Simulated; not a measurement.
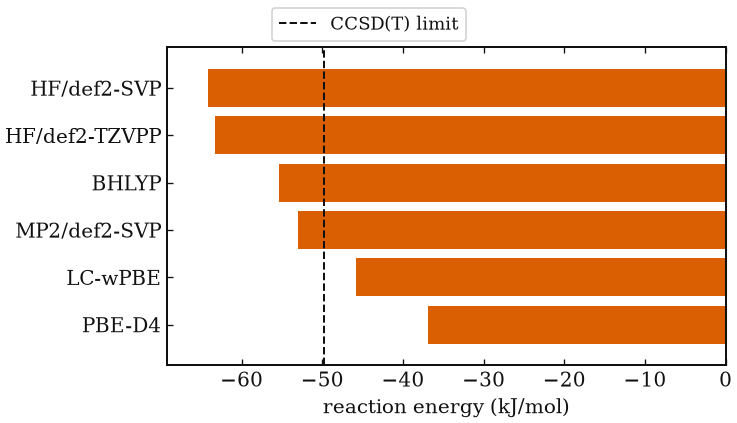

Electronic reaction energy of BH₂SF (FBS) + CHF₃O (OC(F)(F)F) → CHBF₄O (FBOC(F)(F)F) + H₂S (S) (SMILES in brackets) at several levels (functionals in def2-TZVPP unless a basis is named), isolated molecules at PBE0-D4 triple-zeta geometries, minima by their frequencies, no zero-point or thermal terms. The line is frozen-core CCSD(T) at the basis limit (MP2 extrapolated from triple and quadruple zeta, plus CCSD(T) less MP2 in a smaller set). No dispersion term is added to BHLYP and LC-wPBE. The distance of HF/def2-SVP and MP2/def2-SVP to the limit includes basis error.

Question: What do zero-point energy and temperature add?

Answer: Zero-point change −9.1 kJ/mol; at 298.15 K and 1 bar the CCSD(T) limit plus thermal terms gives an enthalpy of reaction of −56.1 and a free energy of −52.7 kJ/mol (harmonic PBE0-D4 modes, ideal gas).

Question: Give the values.

Answer:
| level | kJ/mol | less CCSD(T) limit |
| --- | --- | --- |
| HF/def2-SVP | −64.1 | −14.3 |
| HF/def2-TZVPP | −63.3 | −13.5 |
| BHLYP | −55.3 | −5.5 |
| MP2/def2-SVP | −53.1 | −3.2 |
| LC-wPBE | −45.8 | 4.1 |
| PBE-D4 | −36.9 | 12.9 |
| CCSD(T) limit | −49.8 | 0.0 |

Caveats: one conformer of each flexible molecule.
